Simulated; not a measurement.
**HfH2Cl2O2: molecular dynamics (part 1 of 2)**

System: HfH2Cl2O2.
Method: RKS PBE0-D4/def2-SVP.

It belongs to a series of runs on one base structure; here: dynamics from the highest image of the converged band. Figures and captions count atoms from 1; the log counts them from 0 in places.

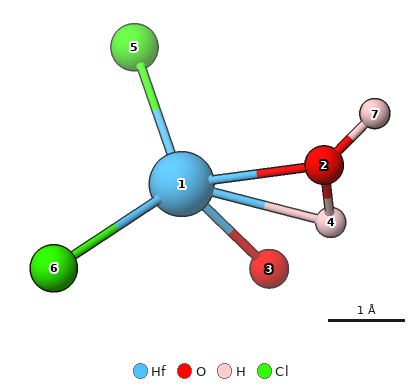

The structure as given in the input (ball-and-stick view, seen at a tilt; atoms are numbered from 1 in the order of the input). Sticks mark near contacts. Bond lengths as drawn: Cl–Hf 2.37 Å, Hf–O 1.82 to 2.13 Å, H–Hf 2.04 Å and H–O 0.96 to 1.16 Å.

Input file
```yaml
crystal:
  periodic: [false, false, false]
  atoms:
    - { symbol: Hf, position_ang: [-0.30183, 0.029053, 0.705847] }
    - { symbol: O, position_ang: [0.813729, -0.518981, -1.021723] }
    - { symbol: O, position_ang: [-1.273345, 0.549193, -0.741312] }
    - { symbol: H, position_ang: [-0.159269, 0.033485, -1.333463] }
    - { symbol: Cl, position_ang: [0.600543, 1.879022, 1.882047] }
    - { symbol: Cl, position_ang: [-1.317015, -1.711504, 1.957386] }
    - { symbol: H, position_ang: [1.637187, -0.26027, -1.448681] }
basis:
  gaussian: { orbitals: def2-SVP }
hamiltonian:
  xc: pbe0
  dispersion: d4
md:
  timestep: 0.5
  n_steps: 92
  ensemble: nve
  temperature: 300.0
  initial_velocities: maxwell_boltzmann
  seed: 5020
```

Launched with:
```bash
dft run input.yaml --threads 2 --pin off --max-ram 3072MiB --backend cpu --events-out ev --progress --plain --runs-dir out
```

Output
```
Engine: dft, aarch64-unknown-linux-gnu
Functional definition: PBE0
  parameter a = 0.25
  parameter kappa = 0.804
  parameter beta = 0.06672455060314922
  exchange = (1 - a)*pbe_x(kappa = kappa, mu = beta*pi^2/3) + a*exact_x
  correlation = pbe_c(beta = beta)
1074 factors; integrals over basis functions are off by at most 2.1e-4 eV
mean field evaluation 1: about -30450.7687 eV, gradient 7.2e1 eV
mean field evaluation 2: about -30321.9195 eV, gradient 2.4e2 eV
mean field evaluation 4: about -30459.9997 eV, gradient 2.1e1 eV
mean field evaluation 8: about -30460.8102 eV, gradient 4.0e-1 eV
mean field evaluation 16: about -30460.8106 eV, gradient 6.3e-5 eV
mean field -30460.81064690 eV, -1119.4141441947 hartree, gradient 6.3e-5 eV, S^2 0.000000; 0 other end points of the search recorded, 0 dependent functions left out
the calculation of the forces begins
reference -30460.81070036 eV, -1119.4141461592 hartree; 32, 32 occupied and 74, 74 virtual orbitals, 1074 factors
md step     0: t =     0.00 fs  T =   300.0 K  F+E_penalty+E_count = -30460.95582113 eV  E_kin = 0.193890 eV  conserved = -30460.76193113 eV  (28 SCF iters)
these checks for a lower state are left out or cut short: starts, cluster_reference, orbital_swaps, neighbouring_geometries, increment
1074 factors; integrals over basis functions are off by at most 2.1e-4 eV
mean field -30460.80840200 eV, -1119.4140616959 hartree, gradient 6.3e-6 eV, S^2 0.000000; 0 other end points of the search recorded, 0 dependent functions left out
the calculation of the forces begins
reference -30460.80845544 eV, -1119.4140636600 hartree; 32, 32 occupied and 74, 74 virtual orbitals, 1074 factors
md step     1: t =     0.50 fs  T =   296.6 K  F+E_penalty+E_count = -30460.95354005 eV  E_kin = 0.191665 eV  conserved = -30460.76187509 eV  (35 SCF iters, 3 dispersion substeps)
[... from here on the SCF iterations and repeated set-up lines of each step are left out, up to the last step ...]
md step     2: t =     1.00 fs  T =   287.3 K  F+E_penalty+E_count = -30460.94741037 eV  E_kin = 0.185668 eV  conserved = -30460.76174243 eV  (35 SCF iters, 3 dispersion substeps)
md step     3: t =     1.50 fs  T =   275.3 K  F+E_penalty+E_count = -30460.93949800 eV  E_kin = 0.177900 eV  conserved = -30460.76159825 eV  (35 SCF iters, 3 dispersion substeps)
md step     4: t =     2.00 fs  T =   263.9 K  F+E_penalty+E_count = -30460.93207309 eV  E_kin = 0.170573 eV  conserved = -30460.76149979 eV  (35 SCF iters, 3 dispersion substeps)
md step     5: t =     2.50 fs  T =   255.6 K  F+E_penalty+E_count = -30460.92669436 eV  E_kin = 0.165214 eV  conserved = -30460.76148014 eV  (34 SCF iters, 3 dispersion substeps)
md step     6: t =     3.00 fs  T =   250.9 K  F+E_penalty+E_count = -30460.92367642 eV  E_kin = 0.162135 eV  conserved = -30460.76154095 eV  (35 SCF iters, 3 dispersion substeps)
md step     7: t =     3.50 fs  T =   248.2 K  F+E_penalty+E_count = -30460.92206009 eV  E_kin = 0.160407 eV  conserved = -30460.76165329 eV  (35 SCF iters, 3 dispersion substeps)
md step     8: t =     4.00 fs  T =   245.0 K  F+E_penalty+E_count = -30460.92008176 eV  E_kin = 0.158318 eV  conserved = -30460.76176334 eV  (35 SCF iters, 3 dispersion substeps)
md step     9: t =     4.50 fs  T =   238.6 K  F+E_penalty+E_count = -30460.91602990 eV  E_kin = 0.154220 eV  conserved = -30460.76180968 eV  (35 SCF iters, 3 dispersion substeps)
md step    10: t =     5.00 fs  T =   228.1 K  F+E_penalty+E_count = -30460.90919958 eV  E_kin = 0.147446 eV  conserved = -30460.76175320 eV  (35 SCF iters, 3 dispersion substeps)
md step    11: t =     5.50 fs  T =   214.9 K  F+E_penalty+E_count = -30460.90046940 eV  E_kin = 0.138859 eV  conserved = -30460.76161010 eV  (35 SCF iters, 3 dispersion substeps)
md step    12: t =     6.00 fs  T =   202.0 K  F+E_penalty+E_count = -30460.89202435 eV  E_kin = 0.130567 eV  conserved = -30460.76145766 eV  (35 SCF iters, 3 dispersion substeps)
md step    13: t =     6.50 fs  T =   193.1 K  F+E_penalty+E_count = -30460.88617120 eV  E_kin = 0.124780 eV  conserved = -30460.76139158 eV  (35 SCF iters, 3 dispersion substeps)
md step    14: t =     7.00 fs  T =   189.5 K  F+E_penalty+E_count = -30460.88390561 eV  E_kin = 0.122450 eV  conserved = -30460.76145566 eV  (35 SCF iters, 3 dispersion substeps)
md step    15: t =     7.50 fs  T =   189.8 K  F+E_penalty+E_count = -30460.88426214 eV  E_kin = 0.122656 eV  conserved = -30460.76160578 eV  (35 SCF iters, 3 dispersion substeps)
md step    16: t =     8.00 fs  T =   190.7 K  F+E_penalty+E_count = -30460.88496626 eV  E_kin = 0.123221 eV  conserved = -30460.76174480 eV  (29 SCF iters, 3 dispersion substeps)
md step    17: t =     8.50 fs  T =   188.9 K  F+E_penalty+E_count = -30460.88389011 eV  E_kin = 0.122098 eV  conserved = -30460.76179241 eV  (35 SCF iters, 3 dispersion substeps)
md step    18: t =     9.00 fs  T =   183.4 K  F+E_penalty+E_count = -30460.88028481 eV  E_kin = 0.118556 eV  conserved = -30460.76172879 eV  (35 SCF iters, 3 dispersion substeps)
md step    19: t =     9.50 fs  T =   175.7 K  F+E_penalty+E_count = -30460.87511549 eV  E_kin = 0.113525 eV  conserved = -30460.76159020 eV  (35 SCF iters, 3 dispersion substeps)
md step    20: t =    10.00 fs  T =   168.8 K  F+E_penalty+E_count = -30460.87053167 eV  E_kin = 0.109095 eV  conserved = -30460.76143714 eV  (35 SCF iters, 3 dispersion substeps)
md step    21: t =    10.50 fs  T =   166.5 K  F+E_penalty+E_count = -30460.86893365 eV  E_kin = 0.107609 eV  conserved = -30460.76132459 eV  (36 SCF iters, 3 dispersion substeps)
md step    22: t =    11.00 fs  T =   171.5 K  F+E_penalty+E_count = -30460.87210029 eV  E_kin = 0.110815 eV  conserved = -30460.76128575 eV  (36 SCF iters, 3 dispersion substeps)
md step    23: t =    11.50 fs  T =   184.6 K  F+E_penalty+E_count = -30460.88065538 eV  E_kin = 0.119328 eV  conserved = -30460.76132698 eV  (35 SCF iters, 3 dispersion substeps)
md step    24: t =    12.00 fs  T =   205.1 K  F+E_penalty+E_count = -30460.89397277 eV  E_kin = 0.132545 eV  conserved = -30460.76142824 eV  (35 SCF iters, 3 dispersion substeps)
md step    25: t =    12.50 fs  T =   230.5 K  F+E_penalty+E_count = -30460.91051001 eV  E_kin = 0.148960 eV  conserved = -30460.76155040 eV  (35 SCF iters, 3 dispersion substeps)
md step    26: t =    13.00 fs  T =   258.1 K  F+E_penalty+E_count = -30460.92845358 eV  E_kin = 0.166803 eV  conserved = -30460.76165065 eV  (35 SCF iters, 3 dispersion substeps)
md step    27: t =    13.50 fs  T =   285.8 K  F+E_penalty+E_count = -30460.94641121 eV  E_kin = 0.184702 eV  conserved = -30460.76170936 eV  (34 SCF iters, 3 dispersion substeps)
md step    28: t =    14.00 fs  T =   312.5 K  F+E_penalty+E_count = -30460.96372624 eV  E_kin = 0.201968 eV  conserved = -30460.76175870 eV  (34 SCF iters, 3 dispersion substeps)
md step    29: t =    14.50 fs  T =   337.5 K  F+E_penalty+E_count = -30460.98001176 eV  E_kin = 0.218132 eV  conserved = -30460.76187995 eV  (34 SCF iters, 3 dispersion substeps)
md step    30: t =    15.00 fs  T =   358.7 K  F+E_penalty+E_count = -30460.99398061 eV  E_kin = 0.231838 eV  conserved = -30460.76214241 eV  (34 SCF iters, 3 dispersion substeps)
md step    31: t =    15.50 fs  T =   371.4 K  F+E_penalty+E_count = -30461.00250607 eV  E_kin = 0.240007 eV  conserved = -30460.76249901 eV  (34 SCF iters, 3 dispersion substeps)
md step    32: t =    16.00 fs  T =   369.3 K  F+E_penalty+E_count = -30461.00140371 eV  E_kin = 0.238675 eV  conserved = -30460.76272899 eV  (34 SCF iters, 3 dispersion substeps)
md step    33: t =    16.50 fs  T =   349.8 K  F+E_penalty+E_count = -30460.98864558 eV  E_kin = 0.226105 eV  conserved = -30460.76254075 eV  (29 SCF iters, 3 dispersion substeps)
md step    34: t =    17.00 fs  T =   319.5 K  F+E_penalty+E_count = -30460.96834908 eV  E_kin = 0.206493 eV  conserved = -30460.76185572 eV  (34 SCF iters, 3 dispersion substeps)
md step    35: t =    17.50 fs  T =   294.6 K  F+E_penalty+E_count = -30460.95147317 eV  E_kin = 0.190425 eV  conserved = -30460.76104817 eV  (34 SCF iters, 3 dispersion substeps)
md step    36: t =    18.00 fs  T =   293.0 K  F+E_penalty+E_count = -30460.95013019 eV  E_kin = 0.189374 eV  conserved = -30460.76075658 eV  (35 SCF iters, 3 dispersion substeps)
md step    37: t =    18.50 fs  T =   320.6 K  F+E_penalty+E_count = -30460.96850619 eV  E_kin = 0.207227 eV  conserved = -30460.76127911 eV  (35 SCF iters, 3 dispersion substeps)
md step    38: t =    19.00 fs  T =   365.9 K  F+E_penalty+E_count = -30460.99875471 eV  E_kin = 0.236503 eV  conserved = -30460.76225124 eV  (35 SCF iters, 3 dispersion substeps)
md step    39: t =    19.50 fs  T =   407.2 K  F+E_penalty+E_count = -30461.02618935 eV  E_kin = 0.263151 eV  conserved = -30460.76303813 eV  (35 SCF iters, 3 dispersion substeps)
md step    40: t =    20.00 fs  T =   425.8 K  F+E_penalty+E_count = -30461.03850053 eV  E_kin = 0.275213 eV  conserved = -30460.76328758 eV  (35 SCF iters, 3 dispersion substeps)
md step    41: t =    20.50 fs  T =   415.0 K  F+E_penalty+E_count = -30461.03125538 eV  E_kin = 0.268212 eV  conserved = -30460.76304330 eV  (35 SCF iters, 3 dispersion substeps)
md step    42: t =    21.00 fs  T =   379.3 K  F+E_penalty+E_count = -30461.00767925 eV  E_kin = 0.245154 eV  conserved = -30460.76252483 eV  (35 SCF iters, 3 dispersion substeps)
md step    43: t =    21.50 fs  T =   330.6 K  F+E_penalty+E_count = -30460.97556746 eV  E_kin = 0.213639 eV  conserved = -30460.76192844 eV  (35 SCF iters, 3 dispersion substeps)
md step    44: t =    22.00 fs  T =   283.0 K  F+E_penalty+E_count = -30460.94424910 eV  E_kin = 0.182874 eV  conserved = -30460.76137508 eV  (35 SCF iters, 3 dispersion substeps)
md step    45: t =    22.50 fs  T =   250.0 K  F+E_penalty+E_count = -30460.92252652 eV  E_kin = 0.161575 eV  conserved = -30460.76095150 eV  (35 SCF iters, 3 dispersion substeps)
md step    46: t =    23.00 fs  T =   242.0 K  F+E_penalty+E_count = -30460.91713343 eV  E_kin = 0.156379 eV  conserved = -30460.76075477 eV  (35 SCF iters, 3 dispersion substeps)
md step    47: t =    23.50 fs  T =   263.4 K  F+E_penalty+E_count = -30460.93111857 eV  E_kin = 0.170224 eV  conserved = -30460.76089482 eV  (35 SCF iters, 3 dispersion substeps)
md step    48: t =    24.00 fs  T =   310.6 K  F+E_penalty+E_count = -30460.96217481 eV  E_kin = 0.200729 eV  conserved = -30460.76144590 eV  (34 SCF iters, 3 dispersion substeps)
md step    49: t =    24.50 fs  T =   370.3 K  F+E_penalty+E_count = -30461.00167122 eV  E_kin = 0.239301 eV  conserved = -30460.76237059 eV  (34 SCF iters, 3 dispersion substeps)
md step    50: t =    25.00 fs  T =   421.0 K  F+E_penalty+E_count = -30461.03555266 eV  E_kin = 0.272115 eV  conserved = -30460.76343806 eV  (30 SCF iters, 3 dispersion substeps)
md step    51: t =    25.50 fs  T =   439.6 K  F+E_penalty+E_count = -30461.04829380 eV  E_kin = 0.284124 eV  conserved = -30460.76416949 eV  (34 SCF iters, 3 dispersion substeps)
md step    52: t =    26.00 fs  T =   412.4 K  F+E_penalty+E_count = -30461.03045733 eV  E_kin = 0.266516 eV  conserved = -30460.76394132 eV  (34 SCF iters, 3 dispersion substeps)
md step    53: t =    26.50 fs  T =   348.5 K  F+E_penalty+E_count = -30460.98771732 eV  E_kin = 0.225241 eV  conserved = -30460.76247651 eV  (34 SCF iters, 3 dispersion substeps)
md step    54: t =    27.00 fs  T =   283.5 K  F+E_penalty+E_count = -30460.94377901 eV  E_kin = 0.183239 eV  conserved = -30460.76054039 eV  (34 SCF iters, 3 dispersion substeps)
md step    55: t =    27.50 fs  T =   260.4 K  F+E_penalty+E_count = -30460.92804498 eV  E_kin = 0.168317 eV  conserved = -30460.75972797 eV  (35 SCF iters, 3 dispersion substeps)
md step    56: t =    28.00 fs  T =   296.7 K  F+E_penalty+E_count = -30460.95255849 eV  E_kin = 0.191743 eV  conserved = -30460.76081550 eV  (35 SCF iters, 3 dispersion substeps)
md step    57: t =    28.50 fs  T =   368.8 K  F+E_penalty+E_count = -30461.00115223 eV  E_kin = 0.238368 eV  conserved = -30460.76278471 eV  (35 SCF iters, 3 dispersion substeps)
md step    58: t =    29.00 fs  T =   432.7 K  F+E_penalty+E_count = -30461.04373279 eV  E_kin = 0.279636 eV  conserved = -30460.76409659 eV  (35 SCF iters, 3 dispersion substeps)
md step    59: t =    29.50 fs  T =   455.8 K  F+E_penalty+E_count = -30461.05878805 eV  E_kin = 0.294613 eV  conserved = -30460.76417462 eV  (35 SCF iters, 3 dispersion substeps)
md step    60: t =    30.00 fs  T =   432.9 K  F+E_penalty+E_count = -30461.04312997 eV  E_kin = 0.279757 eV  conserved = -30460.76337271 eV  (35 SCF iters, 3 dispersion substeps)
md step    61: t =    30.50 fs  T =   379.8 K  F+E_penalty+E_count = -30461.00771000 eV  E_kin = 0.245439 eV  conserved = -30460.76227102 eV  (35 SCF iters, 3 dispersion substeps)
md step    62: t =    31.00 fs  T =   321.4 K  F+E_penalty+E_count = -30460.96903558 eV  E_kin = 0.207746 eV  conserved = -30460.76128929 eV  (35 SCF iters, 3 dispersion substeps)
md step    63: t =    31.50 fs  T =   281.1 K  F+E_penalty+E_count = -30460.94234828 eV  E_kin = 0.181686 eV  conserved = -30460.76066235 eV  (35 SCF iters, 3 dispersion substeps)
md step    64: t =    32.00 fs  T =   273.9 K  F+E_penalty+E_count = -30460.93753775 eV  E_kin = 0.177030 eV  conserved = -30460.76050799 eV  (36 SCF iters, 3 dispersion substeps)
md step    65: t =    32.50 fs  T =   303.5 K  F+E_penalty+E_count = -30460.95704052 eV  E_kin = 0.196179 eV  conserved = -30460.76086147 eV  (35 SCF iters, 3 dispersion substeps)
md step    66: t =    33.00 fs  T =   361.4 K  F+E_penalty+E_count = -30460.99524416 eV  E_kin = 0.233567 eV  conserved = -30460.76167707 eV  (35 SCF iters, 3 dispersion substeps)
md step    67: t =    33.50 fs  T =   427.9 K  F+E_penalty+E_count = -30461.03937707 eV  E_kin = 0.276572 eV  conserved = -30460.76280475 eV  (34 SCF iters, 3 dispersion substeps)
md step    68: t =    34.00 fs  T =   477.1 K  F+E_penalty+E_count = -30461.07225257 eV  E_kin = 0.308331 eV  conserved = -30460.76392159 eV  (29 SCF iters, 3 dispersion substeps)
md step    69: t =    34.50 fs  T =   484.8 K  F+E_penalty+E_count = -30461.07778524 eV  E_kin = 0.313322 eV  conserved = -30460.76446275 eV  (34 SCF iters, 3 dispersion substeps)
md step    70: t =    35.00 fs  T =   442.6 K  F+E_penalty+E_count = -30461.04984324 eV  E_kin = 0.286055 eV  conserved = -30460.76378860 eV  (34 SCF iters, 3 dispersion substeps)
md step    71: t =    35.50 fs  T =   370.3 K  F+E_penalty+E_count = -30461.00116377 eV  E_kin = 0.239300 eV  conserved = -30460.76186412 eV  (32 SCF iters, 3 dispersion substeps)
md step    72: t =    36.00 fs  T =   313.1 K  F+E_penalty+E_count = -30460.96227085 eV  E_kin = 0.202325 eV  conserved = -30460.75994603 eV  (33 SCF iters, 3 dispersion substeps)
md step    73: t =    36.50 fs  T =   313.0 K  F+E_penalty+E_count = -30460.96208689 eV  E_kin = 0.202304 eV  conserved = -30460.75978326 eV  (35 SCF iters, 3 dispersion substeps)
md step    74: t =    37.00 fs  T =   373.6 K  F+E_penalty+E_count = -30461.00299096 eV  E_kin = 0.241428 eV  conserved = -30460.76156323 eV  (34 SCF iters, 3 dispersion substeps)
md step    75: t =    37.50 fs  T =   455.8 K  F+E_penalty+E_count = -30461.05825378 eV  E_kin = 0.294610 eV  conserved = -30460.76364330 eV  (34 SCF iters, 3 dispersion substeps)
md step    76: t =    38.00 fs  T =   511.8 K  F+E_penalty+E_count = -30461.09533052 eV  E_kin = 0.330792 eV  conserved = -30460.76453819 eV  (35 SCF iters, 3 dispersion substeps)
md step    77: t =    38.50 fs  T =   517.1 K  F+E_penalty+E_count = -30461.09828520 eV  E_kin = 0.334199 eV  conserved = -30460.76408658 eV  (35 SCF iters, 3 dispersion substeps)
md step    78: t =    39.00 fs  T =   477.9 K  F+E_penalty+E_count = -30461.07177881 eV  E_kin = 0.308852 eV  conserved = -30460.76292658 eV  (35 SCF iters, 3 dispersion substeps)
md step    79: t =    39.50 fs  T =   418.8 K  F+E_penalty+E_count = -30461.03236979 eV  E_kin = 0.270649 eV  conserved = -30460.76172127 eV  (35 SCF iters, 3 dispersion substeps)
md step    80: t =    40.00 fs  T =   367.4 K  F+E_penalty+E_count = -30460.99830977 eV  E_kin = 0.237438 eV  conserved = -30460.76087133 eV  (35 SCF iters, 3 dispersion substeps)
md step    81: t =    40.50 fs  T =   344.0 K  F+E_penalty+E_count = -30460.98287440 eV  E_kin = 0.222341 eV  conserved = -30460.76053313 eV  (36 SCF iters, 3 dispersion substeps)
md step    82: t =    41.00 fs  T =   357.1 K  F+E_penalty+E_count = -30460.99148318 eV  E_kin = 0.230776 eV  conserved = -30460.76070695 eV  (36 SCF iters, 3 dispersion substeps)
```

Timing: the PBE0-D4/def2-SVP dynamics run behind this (7 atoms in its input) took 4.5 min of wall time on 2 threads of Arm Neoverse V2, with a peak memory of 0.24 GiB. The host was shared, so the time is rough. The program was a development build.
